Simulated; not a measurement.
## Band-structure calculation, with input and output: PaSb₂

- system: PaSb₂ (3 atoms in the cell)
- method: DFT PBEsol, scalar-relativistic, plane waves, PAW, spin-polarised

The structure was built on a prototype by a generator; it need not be a known phase. Figures and captions count atoms from 1; the log counts them from 0 in places.

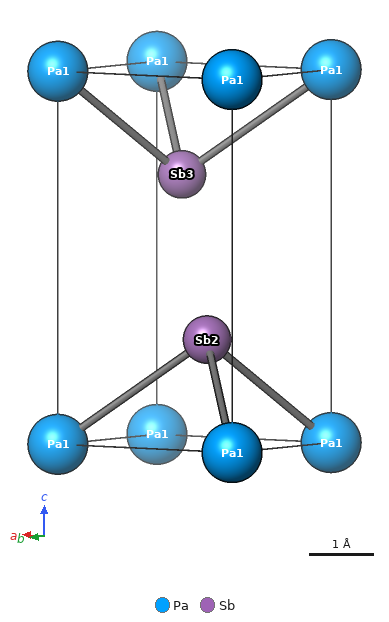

The input geometry (ball-and-stick view of the cell of the calculation, seen at an oblique angle; atoms are numbered from 1 in the order of the input). Near neighbours in the crystal (not all of them lie inside the picture): Pa has 6 Sb at 3.01 Å; Sb has 3 Pa at 3.01 Å.

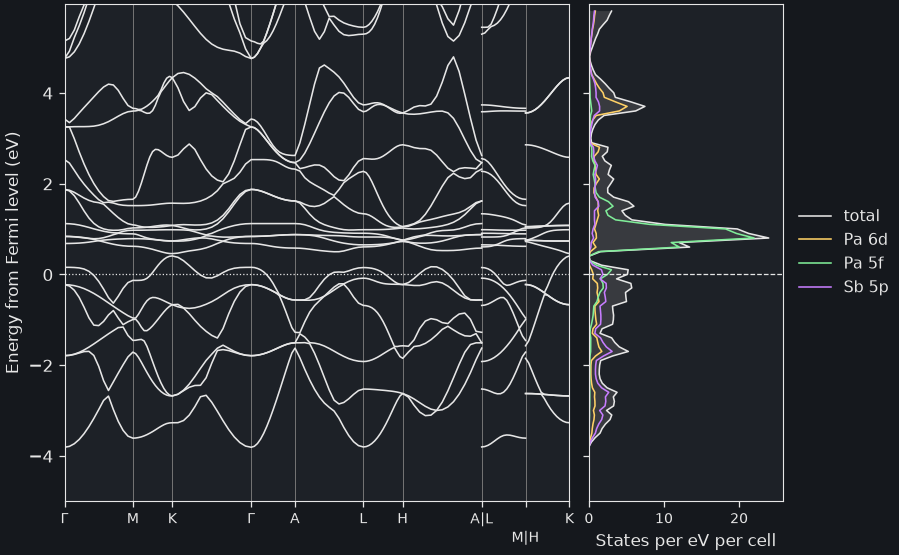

Band structure along Γ–M–K–Γ–A–L–H–A|L–M|H–K and density of states (projected on Löwdin-orthogonalised atomic shells), with energies from the Fermi level. Bands cross the Fermi level: a metal at this level of theory.

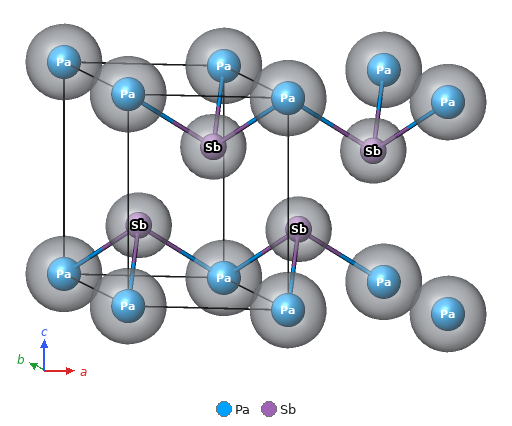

Isosurface of the valence electron density at 0.8 e/Å³ (grey), seen slightly off an axis. Sticks mark near contacts. The outline is the cell set on symmetry axes. At this value the density breaks into separate islands; it holds about 60 % of the electrons treated as valence (semicore included). It is pinched off along the Pa–Sb (3.01 Å) contacts. On the grid the lowest density along these lines, outside the cores, is 0.34 e/Å³ (Pa–Sb, 3.01 Å). The plotted fields are those of the smooth pseudo-waves, so they aren't physical inside the PAW spheres.

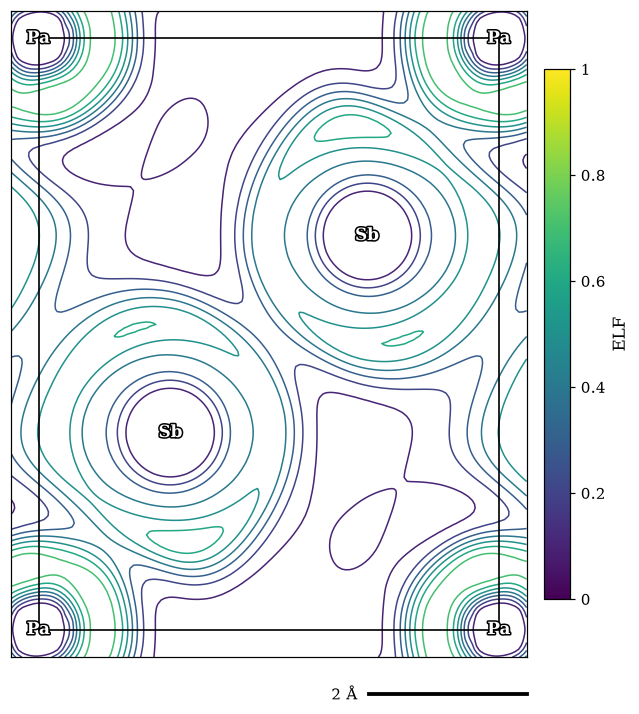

Electron localisation function on the (110) plane of the conventional cell. Atoms in the plane: Pa and Sb. Pa–Sb (3.01 Å): the ELF is about 0.40 at the midpoint (no shared electron pair). The strong features right at Pa lie inside the PAW spheres (semicore, d or f shells) and say nothing about bonding.

The input that produced these results follows, with the program's output.

## The input
```yaml
crystal:
  lattice:
    - [4.3354828088, 0.0, 0.0]
    - [-2.1677414044, 3.7546382501, 0.0]
    - [0.0, 0.0, 5.8490548266]
  atoms:
    - { symbol: Pa, position: [0.0, 0.0, 0.0], spin: 0.05 }
    - { symbol: Sb, position: [0.3333333333, 0.6666666667, 0.2866441606] }
    - { symbol: Sb, position: [0.6666666667, 0.3333333333, 0.7133558394] }
basis:
  ecutwfc: 420
  ecutrho_ratio: 4
kpoints:
  mp_grid: { grid: [8, 8, 6] }
  band_path:
    path:
      - [[0.0, 0.0, 0.0], [0.5, 0.0, 0.0], [0.33333333, 0.33333333, 0.0], [0.0, 0.0, 0.0], [0.0, 0.0, 0.5], [0.5, 0.0, 0.5], [0.33333333, 0.33333333, 0.5], [0.0, 0.0, 0.5]]
      - [[0.5, 0.0, 0.5], [0.5, 0.0, 0.0]]
      - [[0.33333333, 0.33333333, 0.5], [0.33333333, 0.33333333, 0.0]]
    npoints: 14
hamiltonian:
  xc: pbesol
scf:
  occupations: { method: gaussian, width: 0.05 }
  lower_state_search: "off"
  n_extra_bands: 18
output:
  forces: true
  stress: true
  eigenvalues: true
  populations: true
  hubbard: { sites: [{ species: Pa, l: f }] }
  dos: { projected: true, de: 0.02, nscf_kmesh: { grid: [12, 12, 9] } }
  bader: false
  write_density: true
  write_potential: true
  elf: true
  volumetric_format: npy
magnetization:
  spin_polarized: true
checkpoint:
  read: start.run
  write: ck
  compress: false
  write_wavefunctions: false
  write_every: 100000
```

Launch command:
```bash
dft run input.yaml --threads 4 --pin off --max-ram 4096MiB --backend cpu --events-out ev --progress --plain --runs-dir out
```

## Output
```
Pa: projections on atomic orbitals take those of the free atom [Xe 4f14 5d10] 5f2 6s2 6p6 6d1 7s2, of charge +0.00 (hamiltonian.pseudopotentials.projection_atoms); the dataset's partial waves leave at most 6.5e-5 of an orbital's norm unspanned inside its sphere
scf.n_extra_bands = 18 over 22 filled bands (N_el = 43.0): the run solves 40 bands
Engine: dft, aarch64-unknown-linux-gnu
Pseudopotentials: kind: paw
Pseudopotential: Pa, paw, valence charge 13, recommended cutoff 420 eV (normal), Pa.paw
Pseudopotential: Sb, paw, valence charge 15, recommended cutoff 420 eV (normal), Sb.paw
Functional definition: PBEsol
  exchange = pbesol_x
  correlation = pbesol_c
Crystal: 3 atoms, lattice volume = 95.212 Å³
Basis set: ecut = 420 eV, 1849 PW (Γ), exchange–correlation on 60×60×80 points (8 copies of the dense FFT grid, shifted against one another)
Bands: 40, of which v1, the nominal top of the filled ones, is band 22 counted from 1 (21 counted from 0)
Symmetry: 12 space group operations
Space group: P-3m1 (ITA 164), of the structure as read, at distance tolerance 4.6e-5 Å
Magnetic group: BNS 164.85 (UNI 1315), of the structure as read, at distance tolerance 4.6e-5 Å
k-points: 50 of 384
Non-local potential: Pa, projectors of the file, l = 0: 3, l = 1: 2, l = 2: 2, l = 3: 3
Non-local potential: Sb, projectors of the file, l = 0: 2, l = 1: 2, l = 2: 2, l = 3: 2
PAW form: soft (Blöchl's): semilocal exchange-correlation on the pseudo side does not see the compensation charge
PAW frozen core: Pa, regenerated for the run's functional, and the local potential with it (the file was generated under x = pbe(κ = 0.804, μ = 0.2195149727645171), c = pbe(β = 0.06672455060314922))
PAW frozen core: Sb, regenerated for the run's functional, and the local potential with it (the file was generated under x = pbe(κ = 0.804, μ = 0.2195149727645171), c = pbe(β = 0.06672455060314922))
PAW one-centre angular grid: Pa, 590 points (default); XC on 64 Gauss nodes
PAW one-centre angular grid: Sb, 590 points (default); XC on 64 Gauss nodes
Initial density: read from a saved state, or passed on in memory by an earlier SCF of this step, an earlier step, the calling program or the single point that the run made first
Stability of the state it starts from, as read at its close in the collinear treatment: not read negative (Ritz values of 1 − χ₀K, real part plus size of imaginary part, from 0.89 to 3.6, by its mixing steps under the symmetry group of the SCF that read it); its run was given moments
Starting moments: Σ|m| = 0.05 μB on 1 of 3 sites; this step starts from the density that it was given
Initial wavefunctions: pseudopotential atomic-orbital guess
Functional: x = pbesol(κ = 0.804, μ = 0.12345679012345678), c = pbesol(β = 0.046)
iter 1 solved again at ethr=4.72e-7 eV; its pass at ethr=3.10e-3 eV (dr2=2.03e-4 eV) is discarded
SCF iter   1: F=—  HF=-26282.566698 eV  |F-HF|=—  |Δ(HF+E_count)|=         —  Δρ=8.64e-7 (↑8.64e-7 ↓8.64e-7)  dr2=1.49e-9  dr2_m=8.36e-15  M=-0.000 μB ∫|m|=0.000 μB  β_m=0.30  ethr=4.72e-7  ⟨swp⟩=3.4  Hψ=29890  notcnv=0
eigensolver tolerance schedule: the retry pair's looser diagonalisation over-reported the residual by 135781.29 of it (diagonalisation noise at an unbounded share of the residual, at the tolerance the schedule requests for it); recorded, not acted on — ethr = c·dr2/N_el stays at c = 1.0e-1
preconditioner: auto → Kerker (q_TF=auto, 2.390 Å⁻¹)  [metal: Δε(μ)=0.019 eV  Ē_g=7.898 eV  σ=0.050 eV  W_gap=0.21  n_scr=22 (ndim 8)  ℏωp=14.7 eV  f_vac=0.000  D(μ)=3.93/eV (n_scr^D=34)]
spin=Collinear: Kerker preconditioning applied to the charge; magnetization (m = ρ↑ − ρ↓) channel mixes plain (no charge-response kernel on spin).
SCF iter   2: F=—  HF=-26282.566699 eV  |F-HF|=—  |Δ(HF+E_count)|=   1.57e-6  Δρ=2.75e-7 (↑2.75e-7 ↓2.75e-7)  dr2=2.62e-10  dr2_m=1.46e-16  M=-0.000 μB ∫|m|=0.000 μB  β_m=0.26  ethr=3.48e-12  ⟨swp⟩=12.8  Hψ=24459  notcnv=0
SCF iter   3: F=-26282.566699 eV  HF=-26282.566699 eV  |F-HF|=1.02e-10  |Δ(HF+E_count)|=  6.55e-11  Δρ=1.76e-7 (↑1.76e-7 ↓1.76e-7)  dr2=7.38e-11  dr2_m=1.08e-16  M=-0.000 μB ∫|m|=0.000 μB  ethr=1.00e-12  ⟨swp⟩=4.9  Hψ=13616  notcnv=0
WARN: the starting moments were not kept: the SCF closed with an absolute magnetisation of 4.8e-8 μB, where they sum to 0.05 μB in size (1 site). That is at most 0.1 of that sum. Measured as dr2_m measures the in/out step, that magnetisation stands 4.0e-16 eV from none, at or under the dr2_threshold of 1.0e-7 eV: it is no larger than a step whose dr2_m would equal this threshold. The system may hold no moment; this SCF shows only that its start led to no more than that. This SCF took its magnetisation from a saved state (the deck's checkpoint.read, a session's seed or a resume), or from the single point or search that the run made first, and not from the starting moments. Where the run's atoms have moved since that state, how it is taken is a key of its own (checkpoint.density_extrapolation: follow_atoms, where typed, takes the whole of its magnetisation to them with its atoms, but for some exceptions; the density_extrapolation keyword of a session's seed is the same key). To be rid of a resumed run's state, run its deck in a fresh run directory. To be rid of the state of a single point that the run made first, give starting moments in the input or, where a deck that gives them still makes one, type scf.lower_state_search: off. To try another start, run it without that state.
SCF 1 converged in 3 iterations: F = -26282.566699 eV  dr2 = 7.38e-11
  greatest PAW one-centre occupation: 0.996 electrons in one spin orbital (limit 2), on the Sb atom at site 2 (counted from 0), in its partial waves of l = 2
NSCF: frozen V_eff on 129 k-points
NSCF: frozen V_eff on 143 k-points
SCF converged after 3 iterations
Magnetization: -0.0000 μB (21.5000 up, 21.5000 down)
Absolute magnetization: 0.0000 μB (∫|ρ↑−ρ↓|, with the PAW one-centre terms)
Spin contamination: 0.0000 ħ² per cell (⟨S²⟩ above its minimum at these occupations)
Per-site moments (μB) at R_I (Å): [(-2.4870488972662257e-8, 1.2427447733841552), (-5.062638608891216e-9, 1.2427447733841552), (-5.062638510484628e-9, 1.2427447733841552)]
Free energy (F): -26282.566699 eV
Harris-Foulkes:  -26282.566699 eV  (|F-HF|=1.02e-10)
Internal energy: -26282.561786 eV  (E = F + TS)
E sigma→0 (E₀):  -26282.564243 eV
Entropy (-TS):   -0.004913 eV (-1.638 meV/atom)
Fermi energy:    10.568145 eV
--- Per-component energies (eV) ---
  E_band       = -352.445845
  E_kinetic    = 662.668099
  E_local      = -3771.289839  (includes V_loc(G=0)·N_el)
  E_nonlocal   = 921.250463
  E_hartree    = 1649.231986
  E_xc         = -507.691980
  E_vxc        = -370.294599  (∫ρ·V_xc dr)
  E_paw        = -21281.388783  (= ΣΔE_a)
  E_vpaw       = -1093.243457  (= ΣTr[D̂ρ^β])
  E_aug_tail   = -0.000000  (compensation charges beyond the density's cutoff)
  E_ewald      = -3956.163209
  E_core_change = 0.821476  (= ΣΔE_core)
  E_smearing   = -0.004913  (= −TS)
  E_closure    = 0.000000  (closes the sum)
  Σ components = -26282.566699   (vs F -26282.566699, Δ=0.00e0)
--- Forces (eV/Å), atoms counted from 1 ---
  atom   1  Pa     0.00000000    -0.00000000     0.00000000
  atom   2  Sb    -0.00000000    -0.00000000    -0.00005282
  atom   3  Sb     0.00000000     0.00000000     0.00005282
  max |Σ_I F_I| component: 6.66e-31 eV/Å
--- Stress (GPa, compression-positive) ---
       -0.007199       0.000000       0.000000
        0.000000      -0.007199       0.000000
        0.000000       0.000000       0.010841
  P = ⅓ Tr σ = -0.0012 GPa (-0.012 kbar)
--- Band table (eV; the first three rows and the last of 100) ---
  k-point 0 ↑: bands = ["-31.5064", "-17.4828", "-17.4828", "-17.4663", "-17.4591", "-17.4591", "-17.4571", "-17.4177", "-17.4177", "-17.4101", "-17.4101", "-8.1447", "-7.8334", "-7.8334", "0.4595", "3.4501", "6.7572", "8.7754", "8.7754", "10.3402", "10.3402", "10.7226", "11.2468", "11.4031", "11.4031", "11.6863", "12.4390", "12.4390", "13.0955", "13.8160", "13.8160", "13.9907", "15.3241", "15.3241", "15.7103", "16.5248", "18.3004", "18.3004", "20.6961", "21.5160"]
  k-point 1 ↑: bands = ["-31.5064", "-17.4839", "-17.4839", "-17.4662", "-17.4583", "-17.4583", "-17.4571", "-17.4175", "-17.4175", "-17.4100", "-17.4100", "-8.1492", "-7.8333", "-7.8333", "0.5992", "3.0996", "7.1657", "8.8327", "8.8327", "10.2711", "10.2711", "10.5789", "11.2091", "11.4118", "11.4118", "11.6863", "12.3647", "12.3647", "13.0943", "13.5416", "13.5416", "13.6575", "15.6961", "15.8282", "15.8282", "17.4041", "18.6352", "18.6352", "19.5860", "22.3554"]
  k-point 2 ↑: bands = ["-31.5064", "-17.4860", "-17.4860", "-17.4661", "-17.4572", "-17.4571", "-17.4571", "-17.4169", "-17.4169", "-17.4098", "-17.4098", "-8.1583", "-7.8332", "-7.8332", "1.0015", "2.3719", "8.0662", "8.9701", "8.9701", "10.0444", "10.1062", "10.1062", "11.1601", "11.4316", "11.4316", "11.6863", "12.2385", "12.2385", "13.0056", "13.1746", "13.1746", "13.2473", "16.3120", "16.8424", "16.8424", "18.4958", "18.8653", "19.3679", "19.3679", "20.4629"]
  k-point 49 ↓: bands = ["-31.4966", "-17.4858", "-17.4772", "-17.4746", "-17.4559", "-17.4548", "-17.4503", "-17.4152", "-17.4103", "-17.4101", "-17.4071", "-8.1765", "-8.0560", "-8.0131", "2.0893", "2.5848", "7.5924", "7.9889", "8.9421", "9.0502", "10.3499", "10.4307", "11.2559", "11.2608", "11.3667", "11.3696", "11.5683", "11.6060", "11.7508", "13.3300", "14.1755", "14.2061", "17.2883", "17.4444", "18.5287", "18.9880", "19.0701", "19.9112", "20.0422", "21.0612"]
--- Löwdin populations: 3 sites ---
  site symbol       q [e]    m [muB]
     0     Pa     13.4383    -0.0000
     1     Sb     14.7421    -0.0000
     2     Sb     14.7421    -0.0000
  spilling = 0.001803 (of n_electrons = 43.000000)
--- Occupation matrices: 1 shell (Löwdin-built; ε = 2.00e-2, provisional) ---
  Pa0 f_5F: site group D3d (-3m)
  Pa0 f_5F up     Tr n = 0.8038  λ = 0.018 0.086 0.086 0.107 0.143 0.182 0.182  [z3 0.60 (A2u 1.00) A2u(1.00) | 2× xz2 0.34 (T2u 0.97) Eu(1.00) | x(x2-3y2) 1.00 (T2u 1.00) A1u(1.00) | y(3x2-y2) 0.60 (T1u 1.00) A2u(1.00) | 2× z(x2-y2) 0.34 (T1u 0.97) Eu(1.00)]
  Pa0 f_5F dn     Tr n = 0.8038  λ = 0.018 0.086 0.086 0.107 0.143 0.182 0.182  [z3 0.60 (A2u 1.00) A2u(1.00) | 2× xz2 0.34 (T2u 0.97) Eu(1.00) | x(x2-3y2) 1.00 (T2u 1.00) A1u(1.00) | y(3x2-y2) 0.60 (T1u 1.00) A2u(1.00) | 2× z(x2-y2) 0.34 (T1u 0.97) Eu(1.00)]
  Tr n, λ and their labels are of the run-group-symmetrised matrices; stabiliser: 24 of 24 elements of G0×{1,Θ} (closed), max defect 3.3e-8 at τ = 4.2e-3
```

## File populations.tsv
```
# site	symbol	l	j	q_up	q_dn
# orbitals = lowdin
# n_electrons = 43.000000
# spilling = 0.001803
# projection_atom_Pa: [Xe 4f14 5d10] 5f2 6s2 6p6 6d1 7s2
0	Pa	0_6S	-	0.961421	0.961421
0	Pa	0_7S	-	0.306802	0.306802
0	Pa	1_6P	-	2.971909	2.971909
0	Pa	2_6D	-	1.675253	1.675253
0	Pa	3_5F	-	0.803776	0.803776
1	Sb	0_5S	-	0.793706	0.793706
1	Sb	1_5P	-	1.581487	1.581487
1	Sb	2_4D	-	4.995843	4.995843
2	Sb	0_5S	-	0.793706	0.793706
2	Sb	1_5P	-	1.581487	1.581487
2	Sb	2_4D	-	4.995843	4.995843
```

## Results in brief

| quantity | value |
| --- | --- |
| outcome | converged |
| space group (tolerance 0.01 Å) | P-3m1 (164) |
| electrons treated | 43 |
| free energy | −26282.5667 eV |
| Fermi energy | 10.568 eV |
| gap on the k-point mesh | none (metallic) |
| net moment of the cell | 0.00 μB |
| integrated absolute moment | 0.00 μB |
| pressure | 0.00 GPa |
| largest force (length of the vector) | under 0.001 eV/Å |
| hardware | 4 threads of Arm Neoverse V2, 24 GiB of memory available, shared host |
| wall time | 17 s (CPU time 68 s) |
| peak memory | 0.82 GiB |

## Notes

The program warns: starting moments were lost or changed. Spin–orbit coupling is left out, which matters for Pa.
